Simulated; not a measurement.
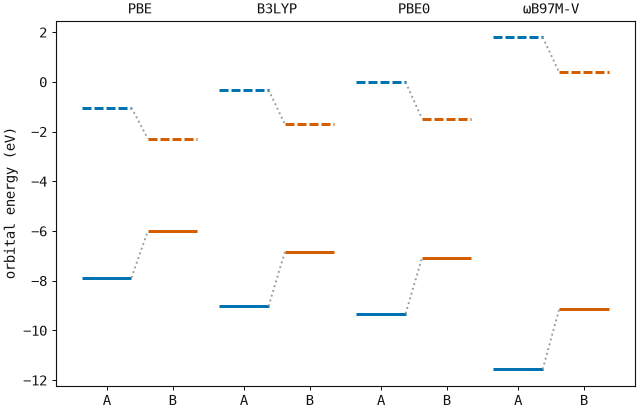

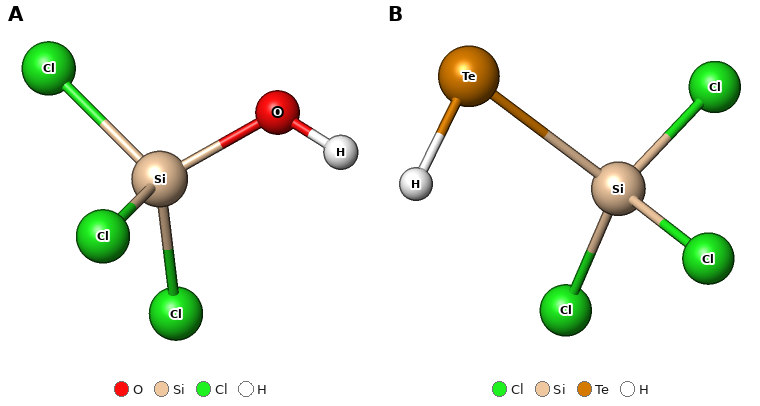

One change: A, SiHOCl₃ (SMILES O[Si](Cl)(Cl)Cl), becomes B, SiHTeCl₃ (SMILES Cl[Si](Cl)(Cl)[TeH]). OH on Si is replaced by TeH. HOMO (solid) and LUMO (dashed) computed in def2-TZVPP at PBE0-D4/def2-TZVP geometries, both minima by their frequencies, gas phase. Empty levels above zero depend strongly on the basis.

Question: What does the change do to HOMO and LUMO?

Answer: PBE: the HOMO rises by 1.88 eV, the LUMO falls by 1.26 eV, and the separation goes from 6.84 to 3.70 eV. B3LYP: the HOMO rises by 2.19 eV, the LUMO falls by 1.38 eV, and the separation goes from 8.70 to 5.12 eV. PBE0: the HOMO rises by 2.25 eV, the LUMO falls by 1.47 eV, and the separation goes from 9.30 to 5.58 eV. ωB97M-V: the HOMO rises by 2.41 eV, the LUMO falls by 1.41 eV, and the separation goes from 13.35 to 9.53 eV.

Question: Do the functionals agree on the effect?

Answer: They agree on the direction for both levels; the HOMO shift lies between 1.88 and 2.41 eV and the LUMO shift between −1.47 and −1.26 eV, while the separations themselves differ by up to 6.5 eV between functionals.

Note: core potentials past krypton; spin-orbit coupling is left out, and with Te it can shift these values.
